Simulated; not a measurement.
# Mn3S2: one candidate structure

Aim: relax Mn3S2 from this start, anti-tetradymite type (R-3m, No. 166), and see where it ends.

Computed with an electronic-structure code (DFT PBE, scalar-relativistic, plane waves, PAW, unless a step's input says otherwise).

## 1. Starting point

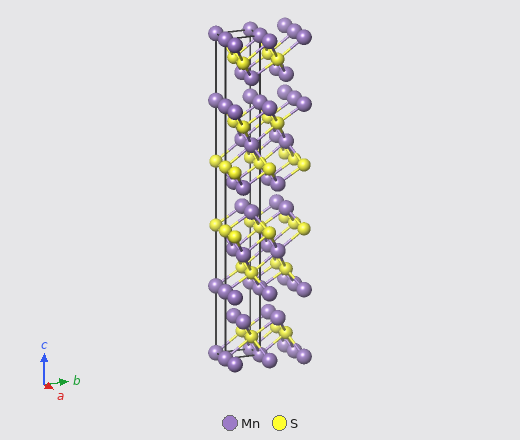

The starting structure, seen slightly off an axis (manganese light purple, sulfur yellow). 2×2×1 cells are drawn. Atoms on the faces are drawn again on the opposite ones. The cell drawn here is the conventional one.

As a file:

```
CELL_PARAMETERS angstrom
1.72426 0.99550 7.99282
-1.72426 0.99550 7.99282
0.00000 -1.99100 7.99282
ATOMIC_POSITIONS crystal
Mn 0.00000 0.00000 0.00000
Mn 0.20950 0.20950 0.20950
Mn 0.79050 0.79050 0.79050
S 0.40000 0.40000 0.40000
S 0.60000 0.60000 0.60000
```

## 2. A first look at the start

input.yaml

```yaml
crystal:
  lattice:
    - [1.7242600816, 0.9955020222, 7.9928201188]
    - [-1.7242600816, 0.9955020222, 7.9928201188]
    - [0.0, -1.9910040445, 7.9928201188]
  atoms:
    - { symbol: Mn, position: [0.0, 0.0, 0.0], spin: 4.0 }
    - { symbol: Mn, position: [0.2095, 0.2095, 0.2095], spin: 4.0 }
    - { symbol: Mn, position: [0.7905, 0.7905, 0.7905], spin: 4.0 }
    - { symbol: S, position: [0.4, 0.4, 0.4] }
    - { symbol: S, position: [0.6, 0.6, 0.6] }
basis:
  ecutwfc: 420
kpoints:
  mp_grid: { grid: [6, 6, 6] }
hamiltonian:
  xc: pbe
scf:
  occupations: { method: gaussian, width: 0.1 }
  lower_state_search: "off"
output:
  forces: true
  stress: true
  eigenvalues: true
  populations: true
magnetization:
  spin_polarized: true
```

On the command line:

```console
> dft run input.yaml --threads 1 --pin off --max-ram 2560MiB --backend cpu --events-out ev --progress --plain --runs-dir out
```

Output:

```text
Warning: RAYON_NUM_THREADS=1 ignored (pool sized by the plan → 1); use --threads N
basis.fft_grid_basis auto: the FFT boxes are laid along the combinations [[1, 0, -1], [0, 1, -1], [0, 0, 1]] of the cell's own vectors, 3.449, 3.449 and 8.237 Å long. The dense box has 24×24×60 points. Along the cell's own vectors, as sized, it would have 60×60×60, 6.25 times as many. Of the 12 symmetry operations that the crystal satisfies within crystal.symmetry.tolerance (time reversal apart; of a slab, those that keep its plane) the dense box along the cell's own vectors carries 12, and the one as laid loses 8 of those. basis.fft_grid_basis: typed keeps the cell's own vectors: state it where this run's energies or levels are differenced outside the engine with another run's, or held beside a run that keeps those vectors.
Engine: dft, aarch64-unknown-linux-gnu
Pseudopotentials: kind: paw
Pseudopotential: Mn, paw, valence charge 15, recommended cutoff 420 eV (normal), Mn.paw
Pseudopotential: S, paw, valence charge 6, recommended cutoff 420 eV (normal), S.paw
Functional definition: PBE
  parameter kappa = 0.804
  parameter beta = 0.06672455060314922
  exchange = pbe_x(kappa = kappa, mu = beta*pi^2/3)
  correlation = pbe_c(beta = beta)
Crystal: 5 atoms, lattice volume = 82.318 Å³
Basis set: ecut = 420 eV, 1581 PW (Γ), FFT grids on a1−a3, a2−a3, a3, exchange–correlation on 48×48×120 points (8 copies of the dense FFT grid, shifted against one another)
Bands: 42, of which v1, the nominal top of the filled ones, is band 29 counted from 1 (28 counted from 0)
Symmetry: 12 space group operations
Space group: R-3m (ITA 166), of the structure as read, at distance tolerance 4.4e-5 Å
Magnetic group: BNS 166.97 (UNI 1327), of the structure as read, at distance tolerance 4.4e-5 Å
k-points: 32 of 216
Non-local potential: Mn, projectors of the file, l = 0: 3, l = 1: 2, l = 2: 3, l = 3: 1
Non-local potential: S, projectors of the file, l = 0: 2, l = 1: 2, l = 2: 2
PAW form: soft (Blöchl's): semilocal exchange-correlation on the pseudo side does not see the compensation charge
PAW one-centre angular grid: Mn, 590 points (default); XC on 64 Gauss nodes
PAW one-centre angular grid: S, 110 points (default); XC on 64 Gauss nodes
Initial density: superposition of atomic densities (chi_scale 0.1, normalization cell, long waves kept (reshape's long-wave potential 0.49 eV rms))
Starting moments: Σ|m| = 12 μB on 3 of 5 sites
Initial wavefunctions: pseudopotential atomic-orbital guess
Functional: x = pbe(κ = 0.804, μ = 0.2195149727645171), c = pbe(β = 0.06672455060314922)
SCF iter   1: F=—  HF=-13507.450380 eV  |F-HF|=—  |Δ(HF+E_count)|=         —  Δρ=1.52e-1 (↑6.66e-2 ↓1.52e-1)  dr2=8.83e1  dr2_m=1.93e0  M=9.149 μB ∫|m|=9.803 μB  β_m=0.30  ethr=3.10e-3  ⟨swp⟩=5.7  Hψ=9421  notcnv=0  defer=8
preconditioner: auto → Kerker (q_TF=auto, 2.566 Å⁻¹)  [metal: Δε(μ)=0.020 eV  Ē_g=7.910 eV  σ=0.100 eV  W_gap=0.11  n_scr=30 (ndim 8)  ℏωp=23.5 eV  f_vac=0.000  D(μ)=5.87/eV (n_scr^D=56)]
spin=Collinear: Kerker preconditioning applied to the charge; magnetization (m = ρ↑ − ρ↓) channel mixes plain (no charge-response kernel on spin).
SCF iter   2: F=—  HF=-13502.953155 eV  |F-HF|=—  |Δ(HF+E_count)|=    4.50e0  Δρ=6.39e-2 (↑6.39e-2 ↓3.69e-2)  dr2=7.23e0  dr2_m=2.81e-1  M=10.975 μB ∫|m|=11.071 μB  β_m=0.30  ethr=3.10e-3  ⟨swp⟩=3.2  Hψ=6080  notcnv=0  defer=274
SCF iter   3: F=—  HF=-13502.171377 eV  |F-HF|=—  |Δ(HF+E_count)|=   7.82e-1  Δρ=2.26e-2 (↑1.39e-2 ↓2.26e-2)  dr2=8.19e0  dr2_m=7.70e-2  M=11.242 μB ∫|m|=11.385 μB  β_m=0.30  ethr=3.10e-3  ⟨swp⟩=2.8  Hψ=5088  notcnv=0  defer=259
SCF iter   4: F=—  HF=-13501.712233 eV  |F-HF|=—  |Δ(HF+E_count)|=   4.59e-1  Δρ=1.42e-2 (↑1.05e-2 ↓1.42e-2)  dr2=3.73e0  dr2_m=3.98e-2  M=11.343 μB ∫|m|=11.471 μB  β_m=0.30  ethr=3.10e-3  ⟨swp⟩=2.1  Hψ=3195  notcnv=0  defer=257
Mixer restart at iter 4: flushing history
spin-set hold released at iteration 4 (the charge has settled, or the pull on large starting moments outlasts its swing): the magnetisation degrees of freedom join the quasi-Newton model from the next iteration; the mixer history was flushed
SCF iter   5: F=—  HF=-13501.579289 eV  |F-HF|=—  |Δ(HF+E_count)|=   1.33e-1  Δρ=1.20e-2 (↑1.20e-2 ↓9.66e-3)  dr2=1.88e0  dr2_m=2.68e-2  M=11.381 μB ∫|m|=11.507 μB  β_m=0.46  ethr=3.10e-3  ⟨swp⟩=1.8  Hψ=3442  notcnv=0  defer=251
SCF iter   6: F=—  HF=-13501.530332 eV  |F-HF|=—  |Δ(HF+E_count)|=   4.90e-2  Δρ=2.07e-2 (↑2.07e-2 ↓1.36e-2)  dr2=2.90e0  dr2_m=1.62e-2  M=11.420 μB ∫|m|=11.575 μB  β_m=0.44  ethr=3.10e-3  ⟨swp⟩=2.1  Hψ=3709  notcnv=0  defer=251
SCF iter   7: F=—  HF=-13501.321602 eV  |F-HF|=—  |Δ(HF+E_count)|=   2.09e-1  Δρ=4.59e-3 (↑4.55e-3 ↓4.59e-3)  dr2=2.99e-2  dr2_m=1.27e-2  M=11.501 μB ∫|m|=11.648 μB  β_m=0.72  ethr=3.10e-3  ⟨swp⟩=2.2  Hψ=3346  notcnv=0  defer=249
SCF iter   8: F=—  HF=-13501.324312 eV  |F-HF|=—  |Δ(HF+E_count)|=   2.71e-3  Δρ=3.09e-3 (↑3.09e-3 ↓1.16e-3)  dr2=1.84e-2  dr2_m=1.31e-3  M=11.543 μB ∫|m|=11.682 μB  β_m=0.77  ethr=5.24e-5  ⟨swp⟩=2.0  Hψ=4175  notcnv=0  defer=249
SCF iter   9: F=—  HF=-13501.324139 eV  |F-HF|=—  |Δ(HF+E_count)|=   1.73e-4  Δρ=1.54e-3 (↑1.54e-3 ↓4.89e-4)  dr2=1.71e-3  dr2_m=4.45e-4  M=11.563 μB ∫|m|=11.698 μB  β_m=0.74  ethr=3.23e-5  ⟨swp⟩=2.0  Hψ=3047  notcnv=0  defer=249
SCF iter  10: F=—  HF=-13501.324051 eV  |F-HF|=—  |Δ(HF+E_count)|=   8.81e-5  Δρ=5.40e-4 (↑5.40e-4 ↓5.24e-4)  dr2=6.70e-4  dr2_m=1.42e-5  M=11.568 μB ∫|m|=11.702 μB  β_m=0.65  ethr=3.00e-6  ⟨swp⟩=2.0  Hψ=4477  notcnv=0  defer=249
SCF iter  11: F=—  HF=-13501.323972 eV  |F-HF|=—  |Δ(HF+E_count)|=   7.89e-5  Δρ=1.91e-4 (↑1.66e-4 ↓1.91e-4)  dr2=9.74e-5  dr2_m=2.33e-6  M=11.572 μB ∫|m|=11.707 μB  β_m=0.82  ethr=1.18e-6  ⟨swp⟩=2.1  Hψ=3167  notcnv=0  defer=249
SCF iter  12: F=—  HF=-13501.323978 eV  |F-HF|=—  |Δ(HF+E_count)|=   5.64e-6  Δρ=4.88e-5 (↑4.88e-5 ↓2.89e-5)  dr2=3.52e-6  dr2_m=5.37e-7  M=11.574 μB ∫|m|=11.709 μB  β_m=0.88  ethr=1.71e-7  ⟨swp⟩=2.0  Hψ=2943  notcnv=0  defer=249
SCF iter  13: F=—  HF=-13501.323978 eV  |F-HF|=—  |Δ(HF+E_count)|=   2.91e-7  Δρ=1.91e-5 (↑1.72e-5 ↓1.91e-5)  dr2=9.93e-7  dr2_m=9.70e-8  M=11.574 μB ∫|m|=11.709 μB  β_m=0.94  ethr=6.17e-9  ⟨swp⟩=2.1  Hψ=3014  notcnv=0  defer=249
iter 14 met the thresholds in force, and the SCF goes on: an eigenvalue changes by 1.60 meV, over its tolerance of 0.50 meV (output.eigenvalues, Limitations)
SCF iter  14: F=-13501.323978 eV  HF=-13501.323978 eV  |F-HF|=6.56e-8  |Δ(HF+E_count)|=   4.25e-9  Δρ=5.24e-6 (↑5.24e-6 ↓3.50e-6)  dr2=7.59e-8  dr2_m=2.62e-9  M=11.574 μB ∫|m|=11.709 μB  β_m=0.97  ethr=1.75e-10  ⟨swp⟩=9.6  Hψ=12259  notcnv=0
iter 15 met the thresholds in force, and the SCF goes on: an eigenvalue changes by 0.65 meV, over its tolerance of 0.50 meV (output.eigenvalues, Limitations)
SCF iter  15: F=-13501.323978 eV  HF=-13501.323978 eV  |F-HF|=1.08e-8  |Δ(HF+E_count)|=  8.31e-10  Δρ=2.09e-6 (↑2.09e-6 ↓1.26e-6)  dr2=1.14e-8  dr2_m=2.01e-10  M=11.574 μB ∫|m|=11.709 μB  β_m=1.00  ethr=1.33e-10  ⟨swp⟩=2.0  Hψ=7127  notcnv=0
Mixer restart at iter 15: flushing history
SCF iter  16: F=-13501.323976 eV  HF=-13501.323978 eV  |F-HF|=2.28e-6  |Δ(HF+E_count)|=   1.41e-7  Δρ=1.94e-5 (↑1.58e-5 ↓1.94e-5)  dr2=2.35e-6  dr2_m=7.03e-9  M=11.574 μB ∫|m|=11.709 μB  β_m=1.00  ethr=1.99e-11  ⟨swp⟩=2.4  Hψ=4314  notcnv=0  κ⁻¹=1.0e0(r=1)
SCF iter  17: F=-13501.323978 eV  HF=-13501.323978 eV  |F-HF|=5.30e-9  |Δ(HF+E_count)|=   1.41e-7  Δρ=1.39e-6 (↑1.39e-6 ↓1.02e-6)  dr2=5.90e-9  dr2_m=1.08e-10  M=11.574 μB ∫|m|=11.709 μB  ethr=1.99e-11  ⟨swp⟩=1.6  Hψ=7491  notcnv=0
SCF 1 converged in 17 iterations: F = -13501.323978 eV  dr2 = 5.90e-9
SCF converged after 17 iterations
an eigenvalue changed by more than its tolerance at an iteration that met the thresholds in force, so the SCF went on 2 times, its first undamped step at iteration 15: the last check found none over its tolerance
Magnetization: 11.5738 μB (34.2869 up, 22.7131 down)
Absolute magnetization: 11.7091 μB (∫|ρ↑−ρ↓|, with the PAW one-centre terms)
Spin contamination: 0.2099 ħ² per cell (⟨S²⟩ above its minimum at these occupations)
Per-site moments (μB) at R_I (Å): [(3.954176251169137, 1.0532494290822993), (3.3717826590047366, 0.9971161570439004), (3.371782659004738, 0.9971161570439008), (0.06391638831271412, 0.9971161570439008), (0.06391638831271325, 0.9971161570439004)]
Free energy (F): -13501.323978 eV
Harris-Foulkes:  -13501.323978 eV  (|F-HF|=5.30e-9)
Internal energy: -13501.306977 eV  (E = F + TS)
E sigma→0 (E₀):  -13501.315478 eV
Entropy (-TS):   -0.017001 eV (-3.400 meV/atom)
Fermi energy:    11.420799 eV
--- Per-component energies (eV) ---
  E_band       = -828.237161
  E_kinetic    = 1118.611777
  E_local      = -6926.445804  (includes V_loc(G=0)·N_el)
  E_nonlocal   = 805.447087
  E_hartree    = 2854.034864
  E_xc         = -529.274581
  E_vxc        = -603.441503  (∫ρ·V_xc dr)
  E_paw        = -5116.640425  (= ΣΔE_a)
  E_vpaw       = -930.483053  (= ΣTr[D̂ρ^β])
  E_aug_tail   = -0.000026  (compensation charges beyond the density's cutoff)
  E_ewald      = -5707.039871
  E_smearing   = -0.017001  (= −TS)
  E_closure    = -0.000000  (closes the sum)
  Σ components = -13501.323978   (vs F -13501.323978, Δ=0.00e0)
--- Forces (eV/Å), atoms counted from 1 ---
  atom   1  Mn     0.00000000     0.00000000    -0.00000000
  atom   2  Mn     0.00000000     0.00000000    -0.27215862
  atom   3  Mn     0.00000000    -0.00000000     0.27215862
  atom   4  S      0.00000000     0.00000000    -0.24793028
  atom   5  S      0.00000000    -0.00000000     0.24793028
  max |Σ_I F_I| component: 2.78e-17 eV/Å
--- Stress (GPa, compression-positive) ---
       -3.303874       0.000000       0.000000
        0.000000      -3.303874       0.000000
        0.000000       0.000000      -3.537787
  P = ⅓ Tr σ = -3.3818 GPa (-33.818 kbar)
--- Band table (eV; the first three rows and the last of 64) ---
  k-point 0 ↑: bands = ["-70.1531", "-69.3766", "-69.3652", "-38.9206", "-38.9064", "-38.9064", "-38.1448", "-38.1448", "-38.1230", "-38.1230", "-38.1145", "-38.0549", "-3.5524", "-2.9138", "4.0679", "6.5603", "6.9845", "6.9845", "7.9747", "7.9747", "8.0825", "8.5122", "8.5122", "8.6382", "8.6382", "9.2018", "9.2018", "9.4950", "9.5627", "9.5627", "9.7663", "10.1406", "11.6806", "11.6806", "12.0836", "12.0836", "15.4144", "16.0407", "18.6931", "18.6931", "18.7189", "19.4552"]
  k-point 1 ↑: bands = ["-70.1529", "-69.3757", "-69.3656", "-38.9200", "-38.9101", "-38.9073", "-38.1494", "-38.1468", "-38.1330", "-38.1229", "-38.1051", "-38.0564", "-3.2751", "-2.7236", "4.4679", "6.2838", "6.7879", "6.8381", "7.0140", "7.6034", "8.1168", "8.4137", "8.6450", "8.6620", "8.8793", "9.0552", "9.2312", "9.4520", "9.6670", "9.8088", "10.0433", "10.7760", "10.8216", "11.1171", "11.5200", "12.3267", "16.4831", "16.6771", "17.8779", "18.6250", "18.6788", "18.9691"]
  k-point 2 ↑: bands = ["-70.1524", "-69.3734", "-69.3668", "-38.9190", "-38.9176", "-38.9093", "-38.1581", "-38.1507", "-38.1453", "-38.1229", "-38.0920", "-38.0616", "-2.6052", "-2.2990", "4.9634", "5.3895", "5.6245", "6.4910", "6.8605", "7.3767", "7.9526", "8.5985", "8.8691", "8.9154", "9.0291", "9.0754", "9.2945", "9.3863", "9.7408", "9.7674", "9.9159", "10.2039", "10.9043", "11.0898", "11.9838", "12.5661", "14.1617", "15.8991", "16.9024", "17.8031", "18.8487", "18.8820"]
  k-point 31 ↓: bands = ["-65.7928", "-65.5730", "-65.5598", "-34.6442", "-34.6272", "-34.6272", "-34.4164", "-34.4030", "-34.4030", "-34.3774", "-34.3774", "-34.3465", "-3.3013", "-2.8185", "5.1284", "6.0558", "8.3482", "8.3482", "8.8841", "8.8841", "11.0862", "11.1810", "11.8065", "11.8065", "12.1147", "12.1147", "12.6689", "12.6689", "12.6712", "12.7563", "12.7563", "13.0095", "13.2226", "13.2226", "14.8461", "14.8461", "15.5624", "16.4292", "19.1601", "19.1601", "19.5163", "21.2186"]
--- Löwdin populations: 5 sites ---
  site symbol       q [e]    m [muB]
     0     Mn     14.1195     4.1862
     1     Mn     14.4518     3.5942
     2     Mn     14.4518     3.5942
     3      S      6.6746     0.1298
     4      S      6.6746     0.1298
  spilling = 0.011013 (of n_electrons = 57.000000)
```

Wall time 25 s (1 thread of Arm Neoverse V2, shared host); peak memory 0.43 GiB.

By site:

| atom | moment in the atom's sphere (μB) | Löwdin electrons |
| --- | --- | --- |
| Mn1 | 3.95 | 14.12 |
| Mn2 | 3.37 | 14.45 |
| Mn3 | 3.37 | 14.45 |
| S4 | 0.06 | 6.67 |
| S5 | 0.06 | 6.67 |

The Löwdin counts miss 0.63 of the 57 electrons, which the atomic orbitals do not span, so they are no charges.

The probe gives pressure -3.4 GPa, largest force 0.27 eV/Å, gap on this mesh none (metal). The gap decides the next run's mesh: 12×12×12 points.

[end of part 1 of 3]
